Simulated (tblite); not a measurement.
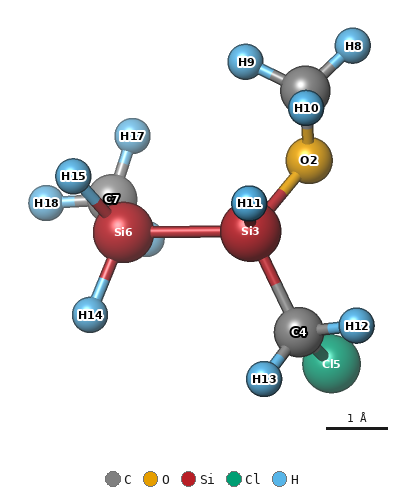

*The input geometry (ball-and-stick view, seen at a tilt; atoms are numbered from 1 in the order of the input).*

Bond lengths as drawn: C–Cl 1.80 Å, C–H 1.09 to 1.13 Å, C–O 1.37 Å, C–Si 1.85 to 1.86 Å, H–Si 1.48 to 1.49 Å, O–Si 1.72 Å and Si–Si 2.21 Å.

**Geometry relaxation of C3H11ClOSi2**

C3H11ClOSi2, computed with GFN2-xTB geometry optimisation, gas phase (tblite 0.8.0).

It belongs to a series of runs on one base structure; here: terminal Cl group replaced by H.

**Input file**
```
{"job": {"kind": "relax", "xc": "GFN2-xTB", "basis": "xTB"}, "charge": 0, "multiplicity": 1}
C     -1.638000     1.821600     0.064400
O     -1.111000     0.710200     0.674700
Si    -0.729000    -0.405800    -0.583000
C     -1.195700    -2.140500    -0.141700
Cl    -0.565400    -2.624900     1.470100
Si     1.337500    -0.193600    -1.331200
C      2.507500     0.463800    -0.040500
H     -2.176900     2.502700     0.756200
H     -0.802400     2.398600    -0.389300
H     -2.278600     1.480200    -0.786700
H     -1.626700    -0.024500    -1.713500
H     -2.313400    -2.152700    -0.022400
H     -0.973600    -2.882900    -0.909900
H      1.835000    -1.502900    -1.798100
H      1.398800     0.761700    -2.462800
H      2.571800    -0.202000     0.870600
H      2.241300     1.481900     0.322400
H      3.510000     0.515500    -0.520400
```

The first line tells a small driver script what to run in tblite; the rest is the geometry in Å.

Launch command:
```bash
OMP_NUM_THREADS=1 python <driver script> task.json out
```

**Log**
```
step      E/eV     max force
  0    -655.56472    2.371
  1    -655.83955    1.142
  2    -655.92401    0.833
  3    -655.98764    0.956
  4    -656.12024    0.705
  5    -656.18261    0.618
  6    -656.22867    0.467
  7    -656.26197    0.459
  8    -656.29732    0.388
  9    -656.32485    0.383
 10    -656.34544    0.370
 11    -656.36013    0.276
 12    -656.37298    0.286
 13    -656.38571    0.298
 14    -656.39705    0.234
 15    -656.40542    0.215
 16    -656.41220    0.199
 17    -656.41922    0.216
 18    -656.42766    0.225
 19    -656.43643    0.161
 20    -656.44318    0.151
 21    -656.44788    0.153
 22    -656.45223    0.173
 23    -656.45697    0.140
 24    -656.46150    0.119
 25    -656.46573    0.142
 26    -656.47044    0.206
 27    -656.47587    0.194
 28    -656.48101    0.163
 29    -656.48509    0.164
 30    -656.48842    0.151
 31    -656.49145    0.175
 32    -656.49424    0.138
 33    -656.49684    0.101
 34    -656.49918    0.087
 35    -656.50042    0.091
 36    -656.50238    0.108
 37    -656.50372    0.106
 38    -656.50480    0.069
 39    -656.50560    0.061
 40    -656.50632    0.073
 41    -656.50699    0.067
 42    -656.50769    0.073
 43    -656.50837    0.069
 44    -656.50904    0.064
 45    -656.50974    0.087
 46    -656.51060    0.089
 47    -656.51180    0.127
 48    -656.51363    0.158
 49    -656.51602    0.147
 50    -656.51830    0.111
 51    -656.52022    0.130
 52    -656.52208    0.114
 53    -656.52389    0.151
 54    -656.52595    0.154
 55    -656.52796    0.118
 56    -656.52922    0.082
 57    -656.52984    0.071
 58    -656.53030    0.059
 59    -656.53091    0.050
 60    -656.53141    0.055
 61    -656.53176    0.058
 62    -656.53208    0.042
 63    -656.53238    0.036
 64    -656.53261    0.034
 65    -656.53276    0.029
 66    -656.53288    0.024
 67    -656.53303    0.034
 68    -656.53322    0.043
 69    -656.53344    0.036
 70    -656.53362    0.032
 71    -656.53377    0.030
 72    -656.53396    0.046
 73    -656.53421    0.061
 74    -656.53451    0.053
 75    -656.53479    0.037
 76    -656.53506    0.041
 77    -656.53540    0.052
 78    -656.53586    0.079
 79    -656.53637    0.080
 80    -656.53677    0.050
 81    -656.53706    0.047
 82    -656.53732    0.055
 83    -656.53761    0.049
 84    -656.53785    0.029
 85    -656.53797    0.018
 86    -656.53803    0.019
 87    -656.53808    0.020
 88    -656.53815    0.019
 89    -656.53822    0.016
 90    -656.53827    0.020
 91    -656.53832    0.021
 92    -656.53837    0.019
 93    -656.53843    0.015
 94    -656.53847    0.010
 95    -656.53849    0.008
```

**Trajectory as extended XYZ (Å, eV, eV/Å), 12 of the 96 frames kept, from step=0 to step=95**
```
18
Properties=species:S:1:pos:R:3:forces:R:3 step=0 energy=-655.56472
C    -1.6380    1.8216    0.0644   -0.2670   1.4010  -0.8530
O    -1.1110    0.7102    0.6747    0.2100  -1.9760  -1.2930
Si   -0.7290   -0.4058   -0.5830   -0.8950   1.3850   1.1990
C    -1.1957   -2.1405   -0.1417   -1.8650  -0.8570   0.7020
Cl   -0.5654   -2.6249    1.4701    0.0650  -0.0080  -0.5420
Si    1.3375   -0.1936   -1.3312    1.0700  -0.0310  -0.8830
C     2.5075    0.4638   -0.0405    1.0710   0.2290   1.1190
H    -2.1769    2.5027    0.7562    0.2450  -0.7020  -0.2210
H    -0.8024    2.3986   -0.3893   -0.4320   0.0270   0.1480
H    -2.2786    1.4802   -0.7867   -0.0330   1.0520   0.8340
H    -1.6267   -0.0245   -1.7135   -0.0370  -0.4240   0.1310
H    -2.3134   -2.1527   -0.0224    0.8020  -0.2320  -0.0120
H    -0.9736   -2.8829   -0.9099    0.3000   0.1160   0.3760
H     1.8350   -1.5029   -1.7981    0.0240   0.1320  -0.0700
H     1.3988    0.7617   -2.4628    0.0330  -0.1600   0.0080
H     2.5718   -0.2020    0.8706    0.0110   0.7270  -1.0320
H     2.2413    1.4819    0.3224    0.2190  -0.7420  -0.2860
H     3.5100    0.5155   -0.5204   -0.5220   0.0640   0.6750
18
Properties=species:S:1:pos:R:3:forces:R:3 step=9 energy=-656.32485
C    -1.6728    1.9131    0.0376    0.1110   0.0640   0.0910
O    -1.2281    0.6544    0.4747   -0.1580   0.1150  -0.2760
Si   -0.7569   -0.4379   -0.6438   -0.1910   0.0060   0.0090
C    -1.3190   -2.1710   -0.0731    0.2030  -0.0770   0.0740
Cl   -0.5281   -2.6687    1.4533   -0.1370   0.0950  -0.1150
Si    1.4203   -0.2057   -1.3738    0.1960   0.0570   0.1760
C     2.6037    0.4790   -0.0309   -0.0690  -0.0290   0.0020
H    -2.1091    2.4246    0.8998    0.0450  -0.0120  -0.1850
H    -0.8236    2.4874   -0.3580   -0.1800   0.0000   0.1420
H    -2.4137    1.8158   -0.7724    0.1580   0.0490   0.3450
H    -1.6872   -0.1983   -1.7608   -0.0820  -0.1000  -0.2450
H    -2.3979   -2.3022    0.0409    0.2380   0.0530   0.1070
H    -0.9594   -2.8691   -0.8236   -0.1140  -0.1390  -0.0050
H     1.9086   -1.5060   -1.8639    0.0650   0.0860   0.0000
H     1.4465    0.7352   -2.5145    0.0580  -0.0660   0.0380
H     2.6031   -0.1868    0.8372    0.0410   0.1770  -0.1590
H     2.2674    1.4652    0.3077    0.1190  -0.2410  -0.0560
H     3.6376    0.5773   -0.3777   -0.3050  -0.0390   0.0570
18
Properties=species:S:1:pos:R:3:forces:R:3 step=17 energy=-656.41922
C    -1.6753    1.9608    0.0648   -0.0810  -0.0190  -0.0080
O    -1.3084    0.6401    0.3577    0.0230   0.0830  -0.0700
Si   -0.8065   -0.4556   -0.7452   -0.0590  -0.0340   0.0870
C    -1.2888   -2.1906   -0.0762    0.0010  -0.0090   0.1030
Cl   -0.5115   -2.6432    1.4675    0.1060   0.1270  -0.1210
Si    1.4147   -0.2185   -1.3612    0.1960   0.0640   0.0640
C     2.5983    0.4692   -0.0228   -0.0420  -0.0070  -0.0020
H    -2.0825    2.4306    0.9621    0.1210  -0.1240   0.0530
H    -0.8256    2.5522   -0.2983   -0.0650  -0.1680   0.0670
H    -2.4549    1.9624   -0.7003    0.0440   0.0720  -0.0640
H    -1.7262   -0.3286   -1.8985    0.0250  -0.0350  -0.0560
H    -2.3545   -2.3003    0.1107   -0.0380   0.0670  -0.0760
H    -0.9920   -2.9462   -0.8034   -0.0050   0.0550   0.0750
H     1.9796   -1.4751   -1.8727   -0.0090  -0.0490   0.0550
H     1.4998    0.7054   -2.5071    0.0000   0.0670  -0.0170
H     2.6227   -0.1818    0.8503   -0.0320   0.0540  -0.0590
H     2.2776    1.4561    0.3112    0.0060  -0.0910   0.0010
H     3.6249    0.5695   -0.3797   -0.1900  -0.0570  -0.0320
18
Properties=species:S:1:pos:R:3:forces:R:3 step=26 energy=-656.47044
C    -1.6856    1.9640    0.0875    0.0060   0.0200  -0.0170
O    -1.4169    0.6019    0.2111   -0.0300  -0.0050   0.0740
Si   -0.8295   -0.4725   -0.8521   -0.0690  -0.0770   0.0200
C    -1.2770   -2.1574   -0.0661   -0.0230  -0.0770   0.0190
Cl   -0.3844   -2.4875    1.4417   -0.0160   0.0710  -0.0820
Si    1.4032   -0.2261   -1.3734    0.1770   0.0730   0.0770
C     2.5513    0.4536   -0.0115    0.0330   0.0260   0.0060
H    -2.0115    2.3294    1.0620   -0.0140   0.0100  -0.0160
H    -0.8073    2.5286   -0.2321    0.1150  -0.0670   0.0260
H    -2.4730    2.1363   -0.6493   -0.0590  -0.0360   0.0150
H    -1.6981   -0.4774   -2.0426   -0.0370   0.0480  -0.1310
H    -2.3354   -2.2538    0.1631   -0.0180   0.0830   0.1270
H    -1.0321   -2.9650   -0.7510    0.1090   0.0030  -0.0210
H     2.0235   -1.4823   -1.8183   -0.0620  -0.0320  -0.0340
H     1.5491    0.7261   -2.4909   -0.0200  -0.0040  -0.0560
H     2.5971   -0.1918    0.8625   -0.0470  -0.0170  -0.0660
H     2.2587    1.4432    0.3321   -0.0490  -0.0260  -0.0290
H     3.5590    0.5369   -0.4139    0.0040   0.0080   0.0890
18
Properties=species:S:1:pos:R:3:forces:R:3 step=35 energy=-656.50042
C    -1.6763    1.9309    0.1040    0.0290   0.0460  -0.0120
O    -1.5043    0.5512    0.1468   -0.0590  -0.0220   0.0400
Si   -0.8558   -0.4743   -0.9291    0.0150  -0.0530   0.0420
C    -1.2719   -2.1263   -0.0680    0.0460  -0.0280   0.0320
Cl   -0.2828   -2.3292    1.3990    0.0320   0.0020  -0.0160
Si    1.3984   -0.2157   -1.3867    0.0760   0.0360   0.0350
C     2.5277    0.4518   -0.0047   -0.0300  -0.0060   0.0130
H    -1.9680    2.2742    1.0968   -0.0110  -0.0320   0.0290
H    -0.7539    2.4336   -0.1887    0.0660   0.0450  -0.0430
H    -2.4603    2.1937   -0.6088   -0.0090   0.0160  -0.0340
H    -1.6650   -0.5025   -2.1645   -0.0460   0.0440  -0.0120
H    -2.3084   -2.2045    0.2520    0.0210   0.0000  -0.0330
H    -1.0366   -2.9657   -0.7161   -0.0290  -0.0280   0.0190
H     1.9849   -1.4994   -1.8007   -0.0190   0.0090  -0.0550
H     1.5595    0.7289   -2.5094    0.0040  -0.0250  -0.0420
H     2.5371   -0.2159    0.8524   -0.0250   0.0110   0.0120
H     2.2142    1.4328    0.3438   -0.0110  -0.0160   0.0060
H     3.5525    0.5429   -0.3592   -0.0500   0.0000   0.0190
18
Properties=species:S:1:pos:R:3:forces:R:3 step=43 energy=-656.50837
C    -1.6640    1.9253    0.0991    0.0140   0.0230   0.0040
O    -1.5277    0.5401    0.1403    0.0200   0.0190  -0.0030
Si   -0.8565   -0.4761   -0.9336   -0.0210  -0.0540  -0.0020
C    -1.2554   -2.1327   -0.0667    0.0200   0.0180   0.0230
Cl   -0.2365   -2.3043    1.3871   -0.0190  -0.0220  -0.0630
Si    1.3978   -0.2089   -1.3933    0.0060   0.0010   0.0160
C     2.5058    0.4518    0.0093   -0.0250  -0.0060  -0.0110
H    -1.9511    2.2631    1.0948   -0.0150   0.0260   0.0190
H    -0.7303    2.4118   -0.1904    0.0430  -0.0060  -0.0110
H    -2.4388    2.2119   -0.6161   -0.0010  -0.0110  -0.0050
H    -1.6738   -0.4706   -2.1652   -0.0200  -0.0190  -0.0040
H    -2.2882   -2.1949    0.2695    0.0390  -0.0220   0.0080
H    -1.0411   -2.9891   -0.7016    0.0050   0.0500   0.0290
H     1.9632   -1.4922   -1.8351    0.0240  -0.0110   0.0000
H     1.5636    0.7120   -2.5344    0.0050   0.0300   0.0040
H     2.5016   -0.2182    0.8649   -0.0300   0.0020  -0.0100
H     2.1872    1.4313    0.3581   -0.0230  -0.0140  -0.0070
H     3.5354    0.5460   -0.3279   -0.0230  -0.0050   0.0120
18
Properties=species:S:1:pos:R:3:forces:R:3 step=52 energy=-656.52208
C    -1.6022    1.9410    0.0872   -0.0040  -0.0170  -0.0060
O    -1.5335    0.5523    0.0932    0.0100  -0.0930   0.0650
Si   -0.8848   -0.4830   -0.9737    0.0170  -0.1100   0.0220
C    -1.2130   -2.1264   -0.0450    0.0370  -0.0160  -0.0120
Cl   -0.0867   -2.2927    1.3294   -0.0320   0.0230  -0.0600
Si    1.3748   -0.2174   -1.4331   -0.0130   0.0330   0.0270
C     2.3984    0.4375    0.0349   -0.0140  -0.0120  -0.0210
H    -1.8922    2.2612    1.0879    0.0510   0.0690   0.0210
H    -0.6394    2.3781   -0.1848    0.0030   0.0620   0.0280
H    -2.3566    2.2789   -0.6250   -0.0150   0.0350  -0.0650
H    -1.7467   -0.5007   -2.1746    0.0160  -0.0480   0.0110
H    -2.2153   -2.2134    0.3691    0.0360   0.0420  -0.0260
H    -1.0280   -2.9819   -0.6894   -0.0210   0.0110  -0.0060
H     1.9880   -1.4760   -1.8883   -0.0320   0.0140   0.0320
H     1.5842    0.7377   -2.5378   -0.0300   0.0280  -0.0180
H     2.3433   -0.2385    0.8840    0.0030   0.0070  -0.0170
H     2.0574    1.4141    0.3722   -0.0110  -0.0300  -0.0250
H     3.4436    0.5355   -0.2473   -0.0010   0.0010   0.0500
18
Properties=species:S:1:pos:R:3:forces:R:3 step=60 energy=-656.53141
C    -1.5550    1.9455    0.0738    0.0010  -0.0160  -0.0130
O    -1.4882    0.5543    0.1336    0.0090   0.0160   0.0060
Si   -0.8861   -0.4863   -0.9603   -0.0240  -0.0460   0.0170
C    -1.1826   -2.1368   -0.0443   -0.0050   0.0000   0.0000
Cl   -0.0179   -2.3205    1.2905   -0.0030  -0.0020  -0.0240
Si    1.3579   -0.2072   -1.4565   -0.0050   0.0130   0.0380
C     2.3358    0.4290    0.0458    0.0190   0.0160   0.0180
H    -1.8567    2.3132    1.0561    0.0040  -0.0070  -0.0330
H    -0.5856    2.3741   -0.1919   -0.0020   0.0130  -0.0010
H    -2.2903    2.2580   -0.6728    0.0220   0.0110   0.0270
H    -1.7894   -0.5075   -2.1293    0.0040  -0.0220   0.0000
H    -2.1716   -2.2202    0.3986    0.0020   0.0040  -0.0090
H    -1.0230   -2.9818   -0.7082   -0.0170  -0.0060   0.0080
H     1.9753   -1.4594   -1.9126    0.0000  -0.0160  -0.0090
H     1.5596    0.7680   -2.5424   -0.0120   0.0290  -0.0350
H     2.2440   -0.2504    0.8884   -0.0100  -0.0080  -0.0040
H     1.9719    1.4009    0.3697    0.0110   0.0130   0.0160
H     3.3933    0.5332   -0.1795    0.0080   0.0060  -0.0010
18
Properties=species:S:1:pos:R:3:forces:R:3 step=69 energy=-656.53344
C    -1.5398    1.9478    0.0683   -0.0020  -0.0050  -0.0090
O    -1.4808    0.5565    0.1242   -0.0230  -0.0120   0.0010
Si   -0.8900   -0.4967   -0.9638    0.0020  -0.0090   0.0020
C    -1.1843   -2.1445   -0.0427   -0.0080   0.0230  -0.0140
Cl    0.0006   -2.3274    1.2729   -0.0110  -0.0210  -0.0020
Si    1.3518   -0.1953   -1.4554    0.0040   0.0050   0.0350
C     2.3278    0.4358    0.0527    0.0090   0.0050   0.0060
H    -1.8436    2.3123    1.0506    0.0180   0.0030  -0.0070
H    -0.5696    2.3759   -0.1954    0.0110  -0.0080   0.0090
H    -2.2723    2.2704   -0.6753   -0.0060  -0.0070  -0.0110
H    -1.7947   -0.5412   -2.1306   -0.0040   0.0060   0.0000
H    -2.1689   -2.2192    0.4116    0.0130  -0.0040   0.0120
H    -1.0403   -2.9922   -0.7072   -0.0090   0.0020   0.0150
H     1.9710   -1.4459   -1.9144    0.0130  -0.0080  -0.0090
H     1.5415    0.7795   -2.5443   -0.0040   0.0310  -0.0180
H     2.2251   -0.2530    0.8871    0.0120   0.0120  -0.0040
H     1.9701    1.4072    0.3862   -0.0050  -0.0060  -0.0040
H     3.3877    0.5364   -0.1658   -0.0110  -0.0090  -0.0020
18
Properties=species:S:1:pos:R:3:forces:R:3 step=78 energy=-656.53586
C    -1.5158    1.9367    0.0504   -0.0050   0.0100   0.0030
O    -1.4942    0.5450    0.1159    0.0010   0.0040   0.0060
Si   -0.8952   -0.5109   -0.9653    0.0000  -0.0320   0.0320
C    -1.1927   -2.1525   -0.0327   -0.0190   0.0110  -0.0280
Cl    0.0191   -2.3761    1.2511    0.0010   0.0070  -0.0040
Si    1.3423   -0.1703   -1.4509   -0.0170  -0.0130   0.0760
C     2.3178    0.4487    0.0652    0.0230  -0.0050  -0.0100
H    -1.8110    2.3169    1.0285   -0.0200   0.0060   0.0090
H    -0.5336    2.3399   -0.2084    0.0130  -0.0220  -0.0200
H    -2.2362    2.2695   -0.7002   -0.0030   0.0190  -0.0010
H    -1.8019   -0.5643   -2.1313    0.0090   0.0030   0.0040
H    -2.1667   -2.2055    0.4474    0.0170   0.0000   0.0030
H    -1.0868   -3.0007   -0.7030   -0.0130  -0.0140   0.0030
H     1.9788   -1.4070   -1.9225    0.0180  -0.0030  -0.0230
H     1.5011    0.8216   -2.5302    0.0180   0.0240  -0.0010
H     2.2178   -0.2449    0.8970   -0.0060   0.0170  -0.0360
H     1.9709    1.4212    0.4093    0.0030  -0.0300  -0.0310
H     3.3776    0.5387   -0.1614   -0.0210   0.0170   0.0180
18
Properties=species:S:1:pos:R:3:forces:R:3 step=86 energy=-656.53803
C    -1.4947    1.9301    0.0339    0.0000   0.0010   0.0060
O    -1.5159    0.5380    0.1074    0.0000   0.0000  -0.0110
Si   -0.9026   -0.5271   -0.9585    0.0040  -0.0120   0.0020
C    -1.2040   -2.1656   -0.0247   -0.0070   0.0020   0.0020
Cl    0.0423   -2.4151    1.2216    0.0060   0.0010  -0.0030
Si    1.3323   -0.1559   -1.4414    0.0000  -0.0060   0.0080
C     2.3105    0.4577    0.0725    0.0000  -0.0020   0.0020
H    -1.7831    2.3251    1.0084    0.0020   0.0060   0.0080
H    -0.4977    2.2946   -0.2254   -0.0040   0.0140  -0.0020
H    -2.2009    2.2855   -0.7206    0.0040  -0.0140  -0.0030
H    -1.8018   -0.5868   -2.1296    0.0080   0.0020  -0.0060
H    -2.1619   -2.1963    0.4874   -0.0070   0.0010   0.0080
H    -1.1402   -3.0175   -0.6957    0.0000   0.0030  -0.0030
H     1.9964   -1.3660   -1.9437   -0.0060  -0.0080  -0.0160
H     1.4737    0.8642   -2.4988    0.0000   0.0060   0.0010
H     2.2065   -0.2377    0.9008    0.0070   0.0060   0.0060
H     1.9623    1.4292    0.4152   -0.0030  -0.0040   0.0000
H     3.3701    0.5499   -0.1499   -0.0050   0.0050   0.0020
18
Properties=species:S:1:pos:R:3:forces:R:3 step=95 energy=-656.53849
C    -1.4916    1.9292    0.0306   -0.0030   0.0000   0.0010
O    -1.5131    0.5372    0.1076    0.0010  -0.0020  -0.0020
Si   -0.9014   -0.5314   -0.9555    0.0040  -0.0020   0.0000
C    -1.2106   -2.1681   -0.0215    0.0020   0.0040  -0.0010
Cl    0.0446   -2.4252    1.2147    0.0020  -0.0030   0.0000
Si    1.3324   -0.1577   -1.4374    0.0020   0.0020   0.0020
C     2.3117    0.4582    0.0752    0.0020   0.0000   0.0010
H    -1.7799    2.3278    1.0038   -0.0030  -0.0010   0.0020
H    -0.4951    2.2947   -0.2295   -0.0020   0.0030  -0.0040
H    -2.1977    2.2799   -0.7259    0.0000   0.0000  -0.0010
H    -1.7917   -0.5886   -2.1335   -0.0020   0.0010   0.0010
H    -2.1649   -2.1952    0.4977   -0.0010   0.0050   0.0030
H    -1.1552   -3.0187   -0.6947   -0.0020  -0.0020   0.0010
H     1.9934   -1.3615   -1.9593    0.0010   0.0000   0.0020
H     1.4668    0.8732   -2.4860    0.0010   0.0010  -0.0010
H     2.2146   -0.2332    0.9076    0.0020  -0.0070  -0.0040
H     1.9593    1.4290    0.4154   -0.0060  -0.0010   0.0000
H     3.3699    0.5567   -0.1505    0.0020   0.0000   0.0000
```

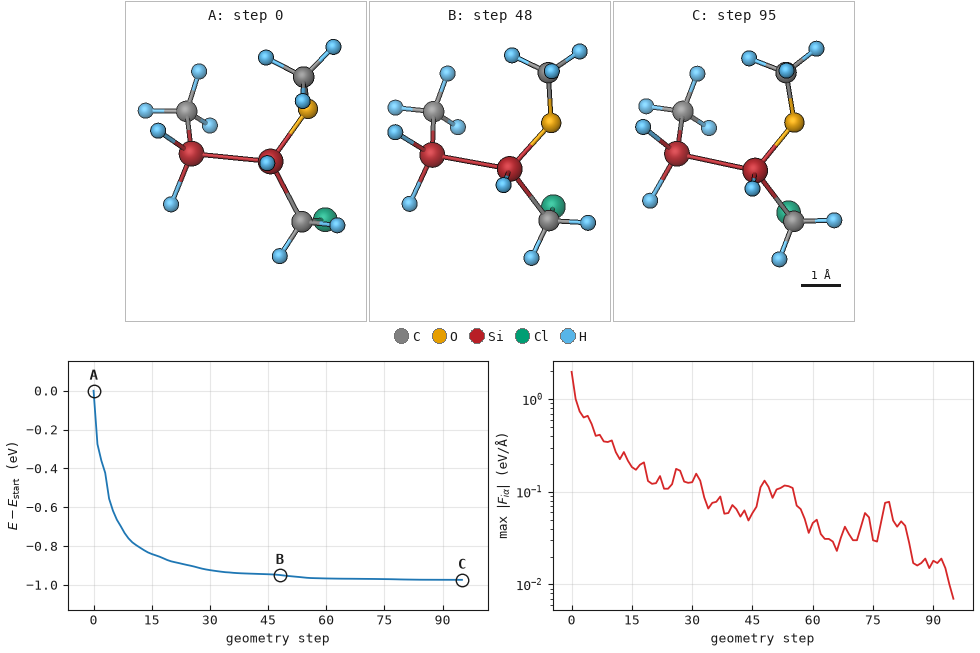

*Frames of the relaxation (ball-and-stick view, seen at a tilt) above the curves, on which the letters mark them (steps are counted from 0).*

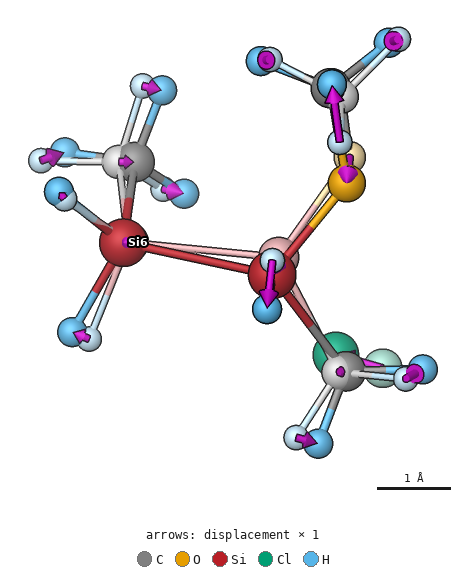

*Start (faint) and end (solid) with the displacements as pink arrows, at true length (ball-and-stick view, seen at a tilt). The two geometries are laid on each other by the best rigid fit.*

H10 moves most after the best rigid fit: 0.81 Å. By element the largest moves are H 0.81 Å, O 0.71 Å, Cl 0.69 Å, Si 0.43 Å, C 0.22 Å. Among the contacts that change: Si3–Si6 2.208 → 2.316 Å, O2–Si3 1.724 → 1.627 Å, Si3–C4 1.850 → 1.910 Å, C7–H16 1.130 → 1.086 Å. Among the angles that change: C1–O2–Si3 106.5° → 127.9°, O2–Si3–C4 112.2° → 100.5°, Si6–Si3–H11 106.4° → 114.9°. The energy falls by 0.974 eV in 95 geometry steps. The largest force component goes from 2 to 0.007 eV/Å. (Atoms are counted from 1 in the order of the input.)

**Summary**

```csv
quantity,value
outcome,converged
total energy,−656.5385 eV
hardware,"1 CPU thread, shared host"
wall time,0.9 s
peak memory,0.18 GiB
```

Hardware used: one thread of Arm Neoverse V1. The machine was shared with other jobs.
